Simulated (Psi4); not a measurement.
## Run report: GeNH3, excited-state calculation

The run: excited-state calculation of GeNH3, multiplicity 3. Method and program: TDHF/def2-SVP, UHF, ZORA (Psi4 1.11).

The geometry comes from this level: GFN2-xTB.

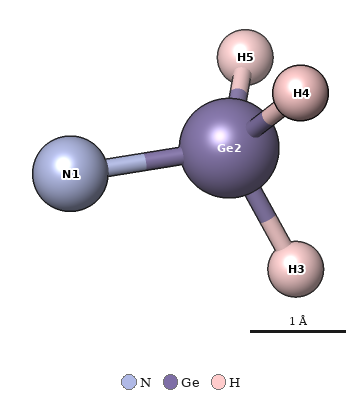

**Figure 1.** The structure (ball-and-stick view, seen at a tilt; atoms are numbered from 1 in the order of the input). Sticks mark near contacts.

**Input file (calc.dat)**
```python
memory 1600 mb

molecule geom {
  0 3
  N
  Ge 1 R2
  H 2 R3 1 A3
  H 2 R4 3 A4 1 D4
  H 2 R5 4 A5 3 D5

  R2 = 1.734856
  R3 = 1.503599
  A3 = 111.9019
  R4 = 1.503589
  A4 = 106.94977
  D4 = 122.87083
  R5 = 1.503615
  A5 = 106.92483
  D5 = -114.2698
}

set {
  basis        def2-SVP
  reference    uhf
  scf_type     df
  save_jk      true
  relativistic zora
}

from psi4.driver.procrouting.response.scf_response import tdscf_excitations
E, wfn = energy("scf", return_wfn=True)
states = tdscf_excitations(wfn, states=5, tda=False)
print_variables()
```

Hardware: 1 thread of Intel Xeon (Granite Rapids), 16 GiB of memory available, shared host.

Launch command:
```bash
psi4 calc.dat calc.out -n 1
```

**Log**
```
Psi4 1.11 release

Relativistic analytic gradients are not implemented yet, re-routing to finite differences.

   => Loading Basis Set <=

    Name: DEF2-SVP
    Role: ORBITAL
    Keyword: BASIS

         ---------------------------------------------------------
                                   SCF
                              UHF Reference
                        1 Threads,   1525 MiB Core
         ---------------------------------------------------------

  ==> Geometry <==

    Molecular point group: c1
    Full point group: C1

    Geometry (in Angstrom), charge = 0, multiplicity = 3:

       Center              X                  Y                   Z               Mass
    ------------   -----------------  -----------------  -----------------  -----------------
         N           -0.000002054146    -0.000003925224    -1.486387616301    14.003074004430
         GE          -0.000002054146    -0.000003925224     0.248468383699    73.921177761000
         H           -0.000002054146    -1.395078990353     0.809338703342     1.007825032230
         H           -1.208003183191     0.697889413615     0.809233968191     1.007825032230
         H            1.208184444264     0.697532019473     0.809348994115     1.007825032230

  Running in c1 symmetry.

  Rotational constants: A =      2.86474  B =      0.41703  C =      0.41702 [cm^-1]
  Rotational constants: A =  85882.84639  B =  12502.15868  C =  12501.82979 [MHz]
  Nuclear repulsion =  106.905911682478930

  Charge       = 0
  Multiplicity = 3
  Electrons    = 42
  Nalpha       = 22
  Nbeta        = 20

  ==> Algorithm <==

  SCF Algorithm Type is DF.
  DIIS enabled.
  MOM disabled.
  Fractional occupation disabled.
  Guess Type is SAD.
  Energy threshold   = 1.00e-06
  Density threshold  = 1.00e-06
  Integral threshold = 1.00e-12

  ==> Primary Basis <==

  Basis Set: DEF2-SVP
    Blend: DEF2-SVP
    Number of shells: 27
    Number of basis functions: 61
    Number of Cartesian functions: 65
    Spherical Harmonics?: true
    Max angular momentum: 2

   => Loading Basis Set <=

    Name: (DEF2-SVP AUX)
    Role: JKFIT
    Keyword: DF_BASIS_SCF

  ==> Integral Setup <==

  DFHelper Memory: AOs need 0.013 GiB; user supplied 1.118 GiB.
  SCF_SUBTYPE=INCORE selected. In-core MEM_DF algorithm will be used.
  Using in-core AOs.

  ==> MemDFJK: Density-Fitted J/K Matrices <==

    J tasked:                   Yes
    K tasked:                   Yes
    wK tasked:                   No
    Memory [MiB]:              1144
    Algorithm:                 Core
    Schwarz Cutoff:           1E-12
    Mask sparsity (%):       0.2687
    Fitting Condition:        1E-10

   => Auxiliary Basis Set <=

  Basis Set: (DEF2-SVP AUX)
    Blend: DEF2-UNIVERSAL-JKFIT
    Number of shells: 103
    Number of basis functions: 397
    Number of Cartesian functions: 524
    Spherical Harmonics?: true
    Max angular momentum: 5

 OEINTS: Using relativistic (ZORA) kinetic integrals.

        ____  ____  ___  ___
       /_  / / __ \/ _ \/ _ |
        / /_/ /_/ / , _/ __ |
       /___/\____/_/|_/_/ |_|
      ========================

  ==> ZORA Details <==
    Total number of grid points: 1199919
    Total number of batches: 7850
    Using 1 thread(s)

  Minimum eigenvalue in the overlap matrix is 1.4000750273E-02.
  Reciprocal condition number of the overlap matrix is 3.4167697844E-03.
    Using symmetric orthogonalization.

  ==> Pre-Iterations <==

  SCF Guess: Superposition of Atomic Densities via on-the-fly atomic UHF (no occupation information).

   -------------------------
    Irrep   Nso     Nmo
   -------------------------
     A         61      61
   -------------------------
    Total      61      61
   -------------------------

  ==> Iterations <==

                           Total Energy        Delta E     RMS |[F,P]|

   @DF-UHF iter SAD: -2157.87843806251294   -2.15788e+03   0.00000e+00
   @DF-UHF iter   1: -2161.13820049607466   -3.25976e+00   3.45760e-02 DIIS/ADIIS
   @DF-UHF iter   2: -2161.75297125885481   -6.14771e-01   2.82455e-02 DIIS/ADIIS
   @DF-UHF iter   3: -2162.25127560905457   -4.98304e-01   2.73234e-03 DIIS/ADIIS
   @DF-UHF iter   4: -2162.26129820124152   -1.00226e-02   3.59449e-04 DIIS/ADIIS
   @DF-UHF iter   5: -2162.26207362839068   -7.75427e-04   1.17778e-04 DIIS/ADIIS
   @DF-UHF iter   6: -2162.26217695670402   -1.03328e-04   5.51842e-05 DIIS
   @DF-UHF iter   7: -2162.26220242460067   -2.54679e-05   2.54254e-05 DIIS
   @DF-UHF iter   8: -2162.26220821219067   -5.78759e-06   8.17553e-06 DIIS
   @DF-UHF iter   9: -2162.26220883086262   -6.18672e-07   2.42237e-06 DIIS
   @DF-UHF iter  10: -2162.26220888068201   -4.98194e-08   6.09420e-07 DIIS
  Energy and wave function converged.

  ==> Post-Iterations <==

   @Spin Contamination Metric:   1.647222477E-02
   @S^2 Expected:                2.000000000E+00
   @S^2 Observed:                2.016472225E+00
   @S   Expected:                1.000000000E+00
   @S   Observed:                1.000000000E+00

    Orbital Energies [Eh]
    ---------------------

    Alpha Occupied:

       1A   -416.316469     2A    -53.634397     3A    -46.884721
       4A    -46.884720     5A    -46.884291     6A    -15.638661
       7A     -7.398149     8A     -5.250850     9A     -5.249399
      10A     -5.249398    11A     -1.640576    12A     -1.636103
      13A     -1.636102    14A     -1.629994    15A     -1.629993
      16A     -1.150455    17A     -0.732825    18A     -0.577773
      19A     -0.577762    20A     -0.508341    21A     -0.465570
      22A     -0.465538

    Alpha Virtual:

      23A      0.149516    24A      0.196467    25A      0.196515
      26A      0.225540    27A      0.294468    28A      0.420737
      29A      0.420754    30A      0.557177    31A      0.567580
      32A      0.567606    33A      0.615645    34A      0.615674
      35A      0.738319    36A      0.856442    37A      1.003334
      38A      1.003350    39A      1.082594    40A      1.132608
      41A      1.132618    42A      1.192417    43A      1.612892
      44A      1.725371    45A      1.725435    46A      1.930175
      47A      1.978686    48A      1.978744    49A      2.154740
      50A      2.154920    51A      2.209908    52A      2.408738
      53A      2.408745    54A      2.571375    55A      2.581072
      56A      2.581105    57A      2.804634    58A      2.804649
      59A      3.126132    60A      3.126158    61A      3.298727

    Beta Occupied:

       1A   -416.317049     2A    -53.633777     3A    -46.884233
       4A    -46.884232     5A    -46.883646     6A    -15.577809
       7A     -7.398151     8A     -5.250698     9A     -5.248908
      10A     -5.248907    11A     -1.638420    12A     -1.632373
      13A     -1.632372    14A     -1.628917    15A     -1.628916
      16A     -0.922340    17A     -0.688619    18A     -0.483719
      19A     -0.483675    20A     -0.441262

    Beta Virtual:

      21A      0.082147    22A      0.082158    23A      0.160133
      24A      0.237620    25A      0.253517    26A      0.253562
      27A      0.301738    28A      0.420768    29A      0.420784
      30A      0.569887    31A      0.593738    32A      0.593767
      33A      0.622895    34A      0.622923    35A      0.752363
      36A      0.896528    37A      1.120035    38A      1.120053
      39A      1.133161    40A      1.192617    41A      1.192639
      42A      1.231160    43A      1.619443    44A      1.736693
      45A      1.736761    46A      1.936448    47A      1.998227
      48A      1.998288    49A      2.168310    50A      2.168492
      51A      2.214448    52A      2.596649    53A      2.596660
      54A      2.611503    55A      2.683365    56A      2.683390
      57A      2.809006    58A      2.809025    59A      3.127096
      60A      3.127122    61A      3.335928

    Final Occupation by Irrep:
              A
    DOCC [    20 ]
    SOCC [     2 ]
    NA   [    22 ]
    NB   [    20 ]

  @DF-UHF Final Energy: -2162.26220888068201

   => Energetics <=

    Nuclear Repulsion Energy =            106.9059116824789299
    One-Electron Energy =               -3215.7861851441916770
    Two-Electron Energy =                 946.6180645810311489
    Total Energy =                      -2162.2622088806820102

  UHF NO Occupations:
  HONO-2 :   20  A 1.9950586
  HONO-1 :   21  A 1.0000000
  HONO-0 :   22  A 1.0000000
  LUNO+0 :   23  A 0.0049414
  LUNO+1 :   24  A 0.0013031
  LUNO+2 :   25  A 0.0009314
  LUNO+3 :   26  A 0.0009307

Computation Completed

Properties will be evaluated at   0.000000,   0.000000,   0.000000 [a0]

Properties computed using the SCF density matrix

 Multipole Moments:

 ------------------------------------------------------------------------------------
     Multipole            Electronic (a.u.)      Nuclear  (a.u.)        Total (a.u.)
 ------------------------------------------------------------------------------------

 L = 1.  Multiply by 2.5417464519 to convert [e a0] to [Debye]
 Dipole X            :         -0.0002651            0.0001873           -0.0000778
 Dipole Y            :         -0.0005223            0.0003578           -0.0001644
 Dipole Z            :          0.5992931           -0.0487613            0.5505318
 Magnitude           :                                                    0.5505318

 ------------------------------------------------------------------------------------

	total time  =          6 seconds =       0.10 minutes

******************************************************************************************
**********                               WARNING                                **********
**********       The names of excited state variables changed between 1.5       **********
**********     and 1.6. For a quick solution, remove the symmetry specifier     **********
**********   from the variable name. For full details, see 'Notes on Psivars'   **********
**********                        in the documentation.                         **********
******************************************************************************************

         ---------------------------------------------------------
                         TDSCF excitation energies
         ---------------------------------------------------------

  ==> Options <==

     Residual threshold  : 1.0000e-04
     Initial guess       : denominators
     Reference           : UHF
     Solver type         : RPA (Hamiltonian)

  ==> Requested Excitations <==

      5 singlet states with A symmetry

  ==> Seeking the lowest 5 singlet states with A symmetry

                        Generalized Hamiltonian Solver

  ==> Options <==

    Max number of iterations        = 60
    Eigenvector tolerance           = 1.0000e-04
    Max number of expansion vectors = 1000

  => Iterations <=
                              Max[D[value]]     Max[|R|]   # vectors
  HamiltonianSolver iter   1:   3.29709e-01  3.55489e-01     20
  HamiltonianSolver iter   2:   7.79740e-02  1.29207e-01     30
  HamiltonianSolver iter   3:   6.85040e-03  6.18955e-02     40
  HamiltonianSolver iter   4:   1.07770e-03  2.26524e-02     50
  HamiltonianSolver iter   5:   1.38100e-04  8.36919e-03     60
  HamiltonianSolver iter   6:   1.20038e-05  2.63228e-03     70
  HamiltonianSolver iter   7:   1.19919e-06  7.42580e-04     80
  HamiltonianSolver iter   8:   1.67896e-07  4.33305e-04     86
  HamiltonianSolver iter   9:   4.74907e-08  1.50854e-04     92
  HamiltonianSolver iter  10:   2.24573e-09  6.78839e-05     94      Converged

******************************************************************************************
**********                               WARNING                                **********
**********  Length-gauge rotatory strengths are **NOT** gauge-origin invariant  **********
******************************************************************************************

                                    Excitation Energy         Total Energy        Oscillator Strength             Rotatory Strength
     #   Sym: GS->ES (Trans)        au              eV              au          au (length)    au (velocity)    au (length)    au (velocity)
    ---- -------------------- --------------- --------------- --------------- --------------- --------------- --------------- ---------------
     1        A->A (1 A)       0.08204         2.23249        -2162.18017      0.0011          0.0060          0.0000          0.0000
     2        A->A (1 A)       0.08204         2.23254        -2162.18016      0.0011          0.0060         -0.0000         -0.0000
     3        A->A (1 A)       0.29340         7.98378        -2161.96881      0.0438          0.0381         -0.0000         -0.0000
     4        A->A (1 A)       0.30194         8.21609        -2161.96027      0.0159          0.0167          0.0000          0.0000
     5        A->A (1 A)       0.30195         8.21635        -2161.96026      0.0159          0.0168         -0.0000         -0.0000

Contributing excitations and de-excitations
Only contributions with abs(coeff) > 1.00e-01 will be printed:

Excited State    1 (1 A):   0.08204 au   555.36 nm f = 0.0011
Alpha orbitals:
  Sums of squares: Xssq =  2.448824e-03; Yssq =  1.704329e-03; Xssq - Yssq =  7.444946e-04
Beta orbitals:
  Sums of squares: Xssq =  1.003363e+00; Yssq =  4.107414e-03; Xssq - Yssq =  9.992555e-01
     17a (b) ->  21a (b)    0.132284 ( 1.750%)
     20a (b) ->  21a (b)    0.831321 (69.109%)
     20a (b) ->  22a (b)   -0.321807 (10.356%)
     20a (b) ->  25a (b)    0.326629 (10.669%)
     20a (b) ->  26a (b)   -0.220835 ( 4.877%)

Excited State    2 (1 A):   0.08204 au   555.35 nm f = 0.0011
Alpha orbitals:
  Sums of squares: Xssq =  2.448852e-03; Yssq =  1.704334e-03; Xssq - Yssq =  7.445176e-04
Beta orbitals:
  Sums of squares: Xssq =  1.003363e+00; Yssq =  4.107179e-03; Xssq - Yssq =  9.992555e-01
     17a (b) ->  22a (b)   -0.132294 ( 1.750%)
     20a (b) ->  21a (b)   -0.321783 (10.354%)
     20a (b) ->  22a (b)   -0.831349 (69.114%)
     20a (b) ->  25a (b)   -0.220873 ( 4.878%)
     20a (b) ->  26a (b)   -0.326555 (10.664%)

Excited State    3 (1 A):   0.29340 au   155.30 nm f = 0.0438
Alpha orbitals:
  Sums of squares: Xssq =  1.946392e-01; Yssq =  9.261900e-03; Xssq - Yssq =  1.853773e-01
     17a (a) ->  26a (a)   -0.110067 ( 1.211%)
     20a (a) ->  26a (a)    0.111925 ( 1.253%)
     21a (a) ->  25a (a)   -0.255193 ( 6.512%)
     22a (a) ->  24a (a)   -0.256560 ( 6.582%)
Beta orbitals:
  Sums of squares: Xssq =  8.213798e-01; Yssq =  6.757066e-03; Xssq - Yssq =  8.146227e-01
     17a (b) ->  24a (b)    0.110436 ( 1.220%)
     18a (b) ->  22a (b)    0.602739 (36.329%)
     18a (b) ->  26a (b)   -0.113833 ( 1.296%)
     19a (b) ->  21a (b)    0.606282 (36.758%)
     19a (b) ->  25a (b)   -0.114417 ( 1.309%)

Excited State    4 (1 A):   0.30194 au   150.90 nm f = 0.0159
Alpha orbitals:
  Sums of squares: Xssq =  2.228483e-01; Yssq =  6.383930e-03; Xssq - Yssq =  2.164644e-01
     21a (a) ->  24a (a)   -0.139598 ( 1.949%)
     21a (a) ->  25a (a)    0.162463 ( 2.639%)
     21a (a) ->  26a (a)   -0.289861 ( 8.402%)
     22a (a) ->  24a (a)   -0.161265 ( 2.601%)
     22a (a) ->  25a (a)   -0.139445 ( 1.945%)
Beta orbitals:
  Sums of squares: Xssq =  7.881075e-01; Yssq =  4.571935e-03; Xssq - Yssq =  7.835356e-01
     18a (b) ->  21a (b)    0.452214 (20.450%)
     18a (b) ->  22a (b)   -0.360921 (13.026%)
     18a (b) ->  24a (b)   -0.239282 ( 5.726%)
     19a (b) ->  21a (b)    0.358548 (12.856%)
     19a (b) ->  22a (b)    0.452067 (20.436%)

Excited State    5 (1 A):   0.30195 au   150.90 nm f = 0.0159
Alpha orbitals:
  Sums of squares: Xssq =  2.227748e-01; Yssq =  6.382356e-03; Xssq - Yssq =  2.163925e-01
     21a (a) ->  24a (a)   -0.161871 ( 2.620%)
     21a (a) ->  25a (a)   -0.139899 ( 1.957%)
     22a (a) ->  24a (a)    0.138670 ( 1.923%)
     22a (a) ->  25a (a)   -0.161532 ( 2.609%)
     22a (a) ->  26a (a)   -0.290146 ( 8.418%)
Beta orbitals:
  Sums of squares: Xssq =  7.881785e-01; Yssq =  4.570966e-03; Xssq - Yssq =  7.836075e-01
     18a (b) ->  21a (b)    0.359472 (12.922%)
     18a (b) ->  22a (b)    0.453480 (20.564%)
     19a (b) ->  21a (b)   -0.450849 (20.326%)
     19a (b) ->  22a (b)    0.360044 (12.963%)
     19a (b) ->  24a (b)   -0.239112 ( 5.717%)

******************************************************************************************
**********                               WARNING                                **********
**********       The names of excited state variables changed between 1.5       **********
**********     and 1.6. For a quick solution, remove the symmetry specifier     **********
**********   from the variable name. For full details, see 'Notes on Psivars'   **********
**********                        in the documentation.                         **********
******************************************************************************************

  Variable Map:
  ----------------------------------------------------------------------------
  "CURRENT ENERGY"           =>   -2162.262208880682
  "CURRENT REFERENCE ENERGY" =>   -2162.262208880682
  "DD SOLVATION ENERGY"      =>       0.000000000000
  "HF KINETIC ENERGY"        =>    2101.882111935854
  "HF POTENTIAL ENERGY"      =>   -4264.144320816536
  "HF TOTAL ENERGY"          =>   -2162.262208880682
  "HF VIRIAL RATIO"          =>       2.028726681007
  "NUCLEAR REPULSION ENERGY" =>     106.905911682479
  "ONE-ELECTRON ENERGY"      =>   -3215.786185144192
  "PCM POLARIZATION ENERGY"  =>       0.000000000000
  "PE ENERGY"                =>       0.000000000000
  "SCF ITERATION ENERGY"     =>   -2162.262208880682
  "SCF ITERATIONS"           =>      10.000000000000
  "SCF TOTAL ENERGY"         =>   -2162.262208880682
  "TWO-ELECTRON ENERGY"      =>     946.618064581031

  Array Variable Map:
  ----------------------------------------------------------------------------
  "CURRENT DIPOLE"           =>      -0.000077804479 ... 0.550531819546 1 by 3
  "SCF DIPOLE"               =>      -0.000077804479 ... 0.550531819546 1 by 3
  "SCF TOTAL ENERGIES"       =>   -2157.878438062513 ... -2162.262208880682 1 by 11

    Psi4 run time: 0:00:07.65
```

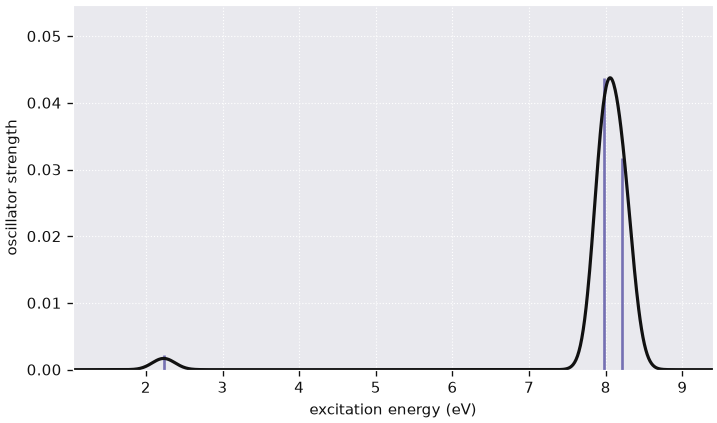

**Figure 2.** Computed excitations as sticks (degenerate states added up, dark ones marked on the axis), with a Gaussian envelope of 0.35 eV full width at half maximum, scaled to the tallest. Of the 5 states the lowest lies at 2.23 eV (f = 0.001); the strongest line is at 7.98 eV, or 155 nm (f = 0.044).

**Summary**

```tsv
quantity	value
outcome	converged
total energy	−2162.262209 hartree
basis functions	61
⟨S²⟩	2.016
dipole moment	1.40 D
lowest excitation	2.23 eV
wall time	8.7 s
peak memory	0.35 GiB
```
